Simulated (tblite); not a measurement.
Geometry relaxation, with input and output: C₆H₁₄BNSi (part 2 of 3)

Continued. System: C₆H₁₄BNSi. Method: GFN2-xTB geometry optimisation, gas phase (tblite 0.8.0). It belongs to a series of runs on one base structure; here: SiH2 inserted into a B-N bond.

Geometry of the input (Å):
```
B  3.7054  1.0326  -0.1069
Si 2.6496  -0.5363  0.3358
N  0.9511  -0.2052  0.6284
C  0.5159  1.1234  0.3003
C  -0.8908  1.0406  -0.2553
C  -1.1407  -0.4226  -0.2435
C  -2.2922  -1.0332  -0.2263
C  -3.6034  -0.2951  -0.2168
C  0.2000  -1.0954  -0.2422
H  3.3458  1.6187  -1.0922
H  4.8748  0.8477  -0.0815
H  3.2823  -1.2916  1.4454
H  2.7493  -1.4178  -0.8419
H  1.1939  1.7021  -0.3353
H  0.3840  1.6944  1.2771
H  -0.8648  1.4043  -1.3133
H  -1.6192  1.6276  0.3233
H  -2.3077  -2.1174  -0.2078
H  -3.5227  0.7336  0.1413
H  -4.2861  -0.8629  0.4438
H  -4.0615  -0.3254  -1.2471
H  0.1416  -2.1200  0.1542
H  0.5905  -1.0752  -1.2701
```

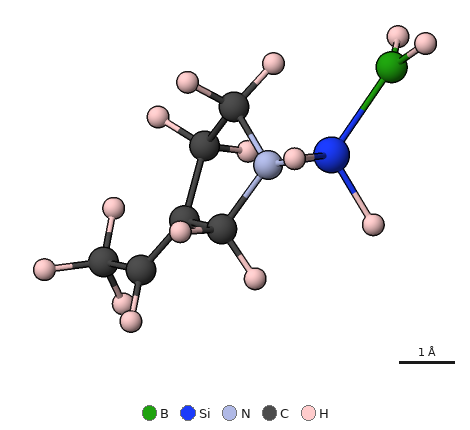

**Figure 1.** The geometry at step 102 of the log (ball-and-stick view, seen at a tilt).

**Trajectory as extended XYZ, continued**
```
23
Properties=species:S:1:pos:R:3:forces:R:3 step=56 energy=-703.52074
B     3.9721    1.0248   -0.2884   -0.0020   0.0080  -0.0090
Si    2.8019   -0.4924    0.0834    0.0150   0.0250  -0.0120
N     1.1398   -0.1063   -0.1807    0.0110  -0.0220   0.0010
C     0.5135    1.1073    0.2979    0.0380  -0.0170   0.0170
C    -0.9075    1.0511   -0.2591    0.0410   0.0510   0.0010
C    -1.1981   -0.4220   -0.2778    0.0090   0.0260   0.0380
C    -2.3846   -1.0079   -0.2745    0.0170  -0.0220   0.0130
C    -3.7046   -0.3110   -0.2248   -0.0040  -0.0030  -0.0040
C     0.1262   -1.1398   -0.2501    0.0010  -0.0030   0.0030
H     3.6629    1.9481   -0.9363   -0.0110   0.0000   0.0100
H     5.0730    1.0122    0.1085   -0.0170  -0.0030  -0.0090
H     2.9970   -1.0876    1.4378   -0.0060  -0.0070   0.0030
H     3.0083   -1.6515   -0.8106   -0.0070  -0.0030  -0.0310
H     1.0751    1.9801   -0.0413    0.0090  -0.0140   0.0030
H     0.4726    1.1349    1.3983   -0.0090   0.0000   0.0150
H    -0.9310    1.4357   -1.2810   -0.0030   0.0240  -0.0300
H    -1.6082    1.6265    0.3432   -0.0130  -0.0050   0.0110
H    -2.4310   -2.0875   -0.3074   -0.0080  -0.0560   0.0200
H    -3.5875    0.7297    0.0622   -0.0380   0.0220  -0.0320
H    -4.3552   -0.8036    0.4965   -0.0130  -0.0030  -0.0040
H    -4.1987   -0.3497   -1.1956    0.0080   0.0010  -0.0160
H     0.1711   -1.8171    0.6151   -0.0160   0.0060   0.0050
H     0.2883   -1.7470   -1.1462   -0.0030  -0.0060   0.0020
23
Properties=species:S:1:pos:R:3:forces:R:3 step=65 energy=-703.53118
B     3.9565    1.0480   -0.3031    0.0190  -0.0160  -0.0340
Si    2.8127   -0.4950    0.0501   -0.0150   0.0580  -0.0430
N     1.1385   -0.1165   -0.1169   -0.0270  -0.0510  -0.0020
C     0.5125    1.0992    0.3529    0.0380  -0.0480  -0.0120
C    -0.8894    1.0562   -0.2579    0.0400   0.0450   0.0310
C    -1.1960   -0.4152   -0.2565   -0.0070   0.0340   0.0570
C    -2.3837   -0.9993   -0.2639   -0.0210   0.0330  -0.0330
C    -3.7086   -0.3083   -0.2773   -0.0570   0.0070  -0.0010
C     0.1204   -1.1440   -0.1666   -0.0160  -0.0240  -0.0090
H     3.6324    1.9855   -0.9255   -0.0250  -0.0300   0.0500
H     5.0767    1.0135    0.0348   -0.0230   0.0150   0.0130
H     3.0643   -1.1984    1.3406    0.0120   0.0170  -0.0060
H     2.9978   -1.5647   -0.9544   -0.0020  -0.0520  -0.0170
H     1.1016    1.9637    0.0392   -0.0500  -0.0070   0.0500
H     0.4281    1.1080    1.4530    0.0110   0.0440  -0.0450
H    -0.8704    1.4288   -1.2851    0.0110  -0.0130  -0.0090
H    -1.6043    1.6482    0.3099   -0.0290   0.0010   0.0210
H    -2.4338   -2.0814   -0.2630    0.0140   0.0170   0.0130
H    -3.6277    0.7518   -0.0554    0.0840   0.0080  -0.0040
H    -4.3621   -0.7671    0.4621   -0.0500  -0.0170   0.0260
H    -4.1927   -0.4096   -1.2482    0.0280  -0.0470  -0.0490
H     0.1306   -1.7824    0.7302    0.0310   0.0190  -0.0040
H     0.2919   -1.7941   -1.0297    0.0340   0.0030   0.0050
23
Properties=species:S:1:pos:R:3:forces:R:3 step=74 energy=-703.54026
B     3.9438    1.0570   -0.3263   -0.0120   0.0130  -0.0320
Si    2.8162   -0.5066   -0.0202   -0.0260   0.0610   0.0070
N     1.1347   -0.1274   -0.0839    0.0200  -0.0080  -0.0270
C     0.5174    1.0869    0.3966    0.0330   0.0000   0.0060
C    -0.8747    1.0662   -0.2402    0.0390  -0.0140   0.0270
C    -1.2010   -0.4021   -0.2184    0.0270  -0.0300  -0.0070
C    -2.3884   -0.9864   -0.2440    0.0070  -0.0060  -0.0340
C    -3.7169   -0.3097   -0.3297   -0.0140   0.0180  -0.0120
C     0.1085   -1.1451   -0.0953    0.0170  -0.0360   0.0100
H     3.5842    2.0217   -0.8834    0.0090  -0.0130   0.0320
H     5.0708    1.0241   -0.0106   -0.0390   0.0080  -0.0040
H     3.1259   -1.2521    1.2317    0.0070  -0.0200   0.0110
H     2.9818   -1.5359   -1.0720   -0.0440  -0.0240  -0.0020
H     1.1143    1.9552    0.1178   -0.0010   0.0140  -0.0140
H     0.4154    1.0742    1.4940   -0.0120   0.0280   0.0030
H    -0.8165    1.4185   -1.2743   -0.0290  -0.0170   0.0330
H    -1.5935    1.6804    0.3011    0.0140  -0.0280  -0.0080
H    -2.4309   -2.0679   -0.2142    0.0050  -0.0150   0.0030
H    -3.6343    0.7626   -0.1800    0.0120   0.0130   0.0040
H    -4.3920   -0.7236    0.4184    0.0000   0.0230   0.0180
H    -4.1692   -0.4845   -1.3061    0.0170  -0.0090  -0.0250
H     0.1143   -1.7402    0.8311   -0.0010   0.0080   0.0150
H     0.2855   -1.8385   -0.9228   -0.0280   0.0340  -0.0060
23
Properties=species:S:1:pos:R:3:forces:R:3 step=83 energy=-703.54541
B     3.9178    1.0669   -0.3461    0.0040   0.0010  -0.0080
Si    2.8133   -0.5158   -0.0563   -0.0080   0.0480   0.0320
N     1.1356   -0.1326   -0.0426   -0.0190   0.0010   0.0070
C     0.5215    1.0870    0.4253    0.0210  -0.0090  -0.0110
C    -0.8660    1.0585   -0.2193    0.0090  -0.0060   0.0120
C    -1.1960   -0.4087   -0.1880    0.0140  -0.0020  -0.0090
C    -2.3836   -0.9895   -0.2442    0.0080  -0.0010   0.0090
C    -3.7039   -0.3025   -0.3703    0.0030   0.0000   0.0160
C     0.1104   -1.1500   -0.0437    0.0100  -0.0070  -0.0030
H     3.5434    2.0534   -0.8518   -0.0090  -0.0230   0.0140
H     5.0474    1.0332   -0.0442    0.0030   0.0110  -0.0120
H     3.1764   -1.2946    1.1626   -0.0020  -0.0020   0.0000
H     2.9105   -1.5295   -1.1310    0.0100  -0.0130  -0.0170
H     1.1179    1.9525    0.1377    0.0110   0.0110  -0.0130
H     0.4138    1.0900    1.5223    0.0030  -0.0010   0.0010
H    -0.7989    1.3944   -1.2572   -0.0270   0.0190   0.0020
H    -1.5880    1.6800    0.3070   -0.0080  -0.0110   0.0110
H    -2.4317   -2.0707   -0.2011   -0.0070   0.0030  -0.0150
H    -3.6112    0.7737   -0.2612    0.0180   0.0120  -0.0310
H    -4.3885   -0.6736    0.3911   -0.0220  -0.0090   0.0070
H    -4.1458   -0.5177   -1.3433   -0.0040   0.0120  -0.0060
H     0.1129   -1.7315    0.8910    0.0030  -0.0120  -0.0060
H     0.2881   -1.8462   -0.8675   -0.0100  -0.0260   0.0200
23
Properties=species:S:1:pos:R:3:forces:R:3 step=92 energy=-703.54874
B     3.9057    1.0743   -0.3525   -0.0130   0.0160  -0.0330
Si    2.8145   -0.5187   -0.0720   -0.0070   0.0180   0.0350
N     1.1358   -0.1438   -0.0177   -0.0090  -0.0080  -0.0040
C     0.5270    1.0841    0.4356    0.0120  -0.0280  -0.0050
C    -0.8668    1.0510   -0.1955   -0.0040  -0.0040   0.0110
C    -1.1930   -0.4183   -0.1669    0.0200  -0.0020  -0.0080
C    -2.3830   -0.9917   -0.2468    0.0190   0.0060   0.0170
C    -3.6924   -0.2892   -0.4034    0.0070  -0.0230  -0.0080
C     0.1104   -1.1616   -0.0022    0.0170  -0.0020  -0.0110
H     3.4955    2.0638   -0.8229    0.0110   0.0030   0.0100
H     5.0469    1.0553   -0.0953   -0.0180  -0.0140  -0.0010
H     3.2068   -1.3244    1.1192   -0.0080   0.0040   0.0150
H     2.8877   -1.5101   -1.1682    0.0270  -0.0250  -0.0360
H     1.1248    1.9440    0.1327   -0.0150  -0.0080  -0.0060
H     0.4273    1.1001    1.5330    0.0050   0.0120   0.0110
H    -0.8235    1.4018   -1.2296    0.0160  -0.0200  -0.0130
H    -1.5880    1.6631    0.3430    0.0000  -0.0060   0.0500
H    -2.4414   -2.0728   -0.2070   -0.0150   0.0170  -0.0030
H    -3.5830    0.7902   -0.3410    0.0020  -0.0380  -0.0040
H    -4.3902   -0.6223    0.3650    0.0090   0.0190   0.0000
H    -4.1275   -0.5395   -1.3705   -0.0290   0.0200  -0.0230
H     0.1135   -1.7300    0.9420   -0.0210   0.0410  -0.0070
H     0.2882   -1.8780   -0.8096   -0.0050   0.0220   0.0130
23
Properties=species:S:1:pos:R:3:forces:R:3 step=102 energy=-703.55261
B     3.8894    1.0848   -0.3681    0.0030   0.0090  -0.0080
Si    2.8160   -0.5213   -0.0910    0.0050  -0.0030   0.0100
N     1.1353   -0.1564   -0.0282   -0.0200   0.0040  -0.0020
C     0.5356    1.0719    0.4345   -0.0020  -0.0040   0.0030
C    -0.8744    1.0379   -0.1590   -0.0030   0.0000   0.0050
C    -1.1932   -0.4332   -0.1549    0.0020   0.0080   0.0070
C    -2.3842   -0.9997   -0.2634    0.0060   0.0070  -0.0010
C    -3.6797   -0.2759   -0.4409    0.0050  -0.0090   0.0010
C     0.1095   -1.1716    0.0280    0.0050   0.0010   0.0070
H     3.4636    2.0889   -0.7900    0.0030   0.0020  -0.0060
H     5.0372    1.0638   -0.1431   -0.0080  -0.0160  -0.0060
H     3.2156   -1.3186    1.1050   -0.0030   0.0040  -0.0120
H     2.9030   -1.5080   -1.1935    0.0040  -0.0070   0.0110
H     1.1208    1.9324    0.1114    0.0000  -0.0030   0.0020
H     0.4632    1.0937    1.5339    0.0150   0.0070   0.0100
H    -0.8655    1.4111   -1.1860    0.0000   0.0130   0.0060
H    -1.5814    1.6271    0.4235   -0.0020   0.0090  -0.0080
H    -2.4583   -2.0795   -0.2294    0.0040   0.0110  -0.0190
H    -3.5411    0.8012   -0.4171   -0.0160  -0.0200  -0.0020
H    -4.3802   -0.5616    0.3438    0.0010   0.0050  -0.0030
H    -4.1285   -0.5466   -1.3965   -0.0090  -0.0010  -0.0050
H     0.1090   -1.6931    0.9982    0.0100  -0.0160   0.0070
H     0.2836   -1.9202   -0.7481    0.0000   0.0000   0.0030
23
Properties=species:S:1:pos:R:3:forces:R:3 step=111 energy=-703.55364
B     3.8830    1.0862   -0.3779    0.0160   0.0010  -0.0030
Si    2.8140   -0.5203   -0.0924    0.0150  -0.0170   0.0180
N     1.1338   -0.1581   -0.0240   -0.0160  -0.0010  -0.0120
C     0.5394    1.0730    0.4381   -0.0030  -0.0020   0.0030
C    -0.8760    1.0384   -0.1415   -0.0080  -0.0030  -0.0030
C    -1.1931   -0.4333   -0.1451   -0.0060   0.0010  -0.0110
C    -2.3829   -0.9985   -0.2728   -0.0080  -0.0030  -0.0130
C    -3.6794   -0.2767   -0.4531    0.0040   0.0050   0.0060
C     0.1090   -1.1734    0.0381   -0.0020   0.0050   0.0000
H     3.4588    2.0949   -0.7903    0.0030  -0.0040  -0.0050
H     5.0325    1.0547   -0.1648    0.0040   0.0010  -0.0080
H     3.2124   -1.3138    1.1060    0.0100   0.0070   0.0000
H     2.9113   -1.5150   -1.1866   -0.0140  -0.0020  -0.0010
H     1.1226    1.9297    0.1014   -0.0050   0.0030   0.0140
H     0.4807    1.1025    1.5380    0.0090   0.0050   0.0090
H    -0.8762    1.4182   -1.1662   -0.0030   0.0060  -0.0030
H    -1.5812    1.6234    0.4474    0.0070   0.0030   0.0070
H    -2.4570   -2.0784   -0.2540    0.0090  -0.0030  -0.0030
H    -3.5428    0.8004   -0.4371   -0.0010  -0.0030  -0.0080
H    -4.3757   -0.5542    0.3386   -0.0040  -0.0090  -0.0150
H    -4.1328   -0.5540   -1.4052    0.0030  -0.0070   0.0190
H     0.1132   -1.6941    1.0094   -0.0060   0.0030  -0.0020
H     0.2816   -1.9245   -0.7368   -0.0060   0.0150   0.0120
23
Properties=species:S:1:pos:R:3:forces:R:3 step=120 energy=-703.55547
B     3.8879    1.0783   -0.4064    0.0040  -0.0080   0.0070
Si    2.8115   -0.5207   -0.0926    0.0260  -0.0040   0.0120
N     1.1311   -0.1578   -0.0172   -0.0040   0.0040  -0.0090
C     0.5455    1.0743    0.4532    0.0060   0.0020   0.0030
C    -0.8796    1.0449   -0.1043   -0.0070   0.0000   0.0070
C    -1.1959   -0.4270   -0.1355   -0.0010  -0.0010  -0.0090
C    -2.3785   -0.9971   -0.3017   -0.0040   0.0030  -0.0050
C    -3.6797   -0.2847   -0.4820   -0.0050   0.0010  -0.0040
C     0.1031   -1.1686    0.0583    0.0090   0.0050  -0.0010
H     3.4601    2.0936   -0.7985    0.0000  -0.0040  -0.0080
H     5.0434    1.0392   -0.2254   -0.0160  -0.0110  -0.0120
H     3.2264   -1.2919    1.1160    0.0000   0.0030  -0.0170
H     2.8876   -1.5282   -1.1761    0.0000  -0.0080   0.0100
H     1.1255    1.9291    0.1072   -0.0010   0.0160  -0.0080
H     0.5106    1.1082    1.5539   -0.0240  -0.0140   0.0140
H    -0.8994    1.4448   -1.1211    0.0010   0.0120   0.0040
H    -1.5732    1.6179    0.5091   -0.0210  -0.0020   0.0060
H    -2.4435   -2.0780   -0.3136    0.0110   0.0050   0.0190
H    -3.5508    0.7933   -0.4893    0.0090  -0.0020  -0.0020
H    -4.3671   -0.5514    0.3213    0.0020  -0.0010   0.0040
H    -4.1423   -0.5873   -1.4209   -0.0040   0.0040  -0.0140
H     0.1012   -1.6720    1.0393    0.0080  -0.0040  -0.0120
H     0.2713   -1.9321   -0.7046    0.0110   0.0060   0.0150
23
Properties=species:S:1:pos:R:3:forces:R:3 step=130 energy=-703.55714
B     3.8886    1.0646   -0.4426    0.0050  -0.0090   0.0170
Si    2.8077   -0.5223   -0.0919    0.0210   0.0050  -0.0050
N     1.1297   -0.1476   -0.0076   -0.0010  -0.0020   0.0000
C     0.5445    1.0810    0.4733    0.0030   0.0050   0.0090
C    -0.8891    1.0519   -0.0660    0.0030   0.0010  -0.0020
C    -1.1941   -0.4212   -0.1311    0.0020  -0.0100  -0.0080
C    -2.3688   -0.9963   -0.3306   -0.0200  -0.0050   0.0160
C    -3.6733   -0.2914   -0.5165   -0.0090   0.0030  -0.0100
C     0.1043   -1.1593    0.0762    0.0070  -0.0040   0.0010
H     3.4565    2.0855   -0.8138    0.0050   0.0060  -0.0130
H     5.0486    1.0116   -0.2979   -0.0160  -0.0040  -0.0180
H     3.2414   -1.2762    1.1206   -0.0120   0.0020   0.0020
H     2.8621   -1.5543   -1.1542   -0.0030   0.0110   0.0080
H     1.1178    1.9387    0.1218   -0.0050   0.0070   0.0160
H     0.5183    1.1096    1.5748    0.0080  -0.0060  -0.0010
H    -0.9296    1.4851   -1.0680   -0.0030  -0.0030  -0.0090
H    -1.5809    1.5967    0.5754   -0.0050   0.0030   0.0010
H    -2.4240   -2.0772   -0.3508    0.0000  -0.0090  -0.0060
H    -3.5458    0.7864   -0.5466    0.0060   0.0050   0.0100
H    -4.3520   -0.5441    0.2988    0.0000   0.0110   0.0020
H    -4.1466   -0.6115   -1.4444    0.0180  -0.0080  -0.0080
H     0.0999   -1.6496    1.0640    0.0000  -0.0010  -0.0020
H     0.2799   -1.9331   -0.6738   -0.0060   0.0050   0.0000
23
Properties=species:S:1:pos:R:3:forces:R:3 step=139 energy=-703.55802
B     3.8916    1.0603   -0.4606    0.0060  -0.0160   0.0020
Si    2.8060   -0.5176   -0.0878    0.0070   0.0030  -0.0050
N     1.1289   -0.1394   -0.0032   -0.0030   0.0010  -0.0100
C     0.5407    1.0835    0.4882   -0.0040   0.0020   0.0090
C    -0.8932    1.0533   -0.0524    0.0030   0.0060   0.0030
C    -1.1934   -0.4204   -0.1295    0.0020  -0.0060   0.0020
C    -2.3658   -0.9982   -0.3356   -0.0180   0.0020   0.0100
C    -3.6697   -0.2941   -0.5282   -0.0050   0.0060  -0.0130
C     0.1064   -1.1539    0.0808    0.0060  -0.0080   0.0070
H     3.4637    2.0826   -0.8334    0.0060   0.0000  -0.0010
H     5.0536    0.9919   -0.3415   -0.0130   0.0080  -0.0110
H     3.2334   -1.2694    1.1275    0.0060   0.0070   0.0100
H     2.8534   -1.5578   -1.1424   -0.0010   0.0140   0.0020
H     1.1101    1.9488    0.1480   -0.0020  -0.0160   0.0010
H     0.5154    1.0998    1.5902   -0.0060  -0.0020  -0.0050
H    -0.9359    1.4950   -1.0508    0.0040  -0.0050  -0.0020
H    -1.5874    1.5895    0.5936   -0.0050   0.0080   0.0030
H    -2.4198   -2.0790   -0.3650    0.0100  -0.0020   0.0030
H    -3.5411    0.7835   -0.5640    0.0050   0.0040  -0.0050
H    -4.3525   -0.5380    0.2866    0.0070  -0.0080  -0.0100
H    -4.1356   -0.6228   -1.4571   -0.0040   0.0120   0.0070
H     0.1005   -1.6399    1.0703    0.0060  -0.0100   0.0140
H     0.2861   -1.9306   -0.6644   -0.0060   0.0040  -0.0140
```

The GFN2-xTB geometry optimisation behind this (23 atoms in its input) took 1.8 s (wall time) on one thread of Arm Neoverse V1, with a peak memory of 0.18 GiB. The host was shared, so the time is rough.
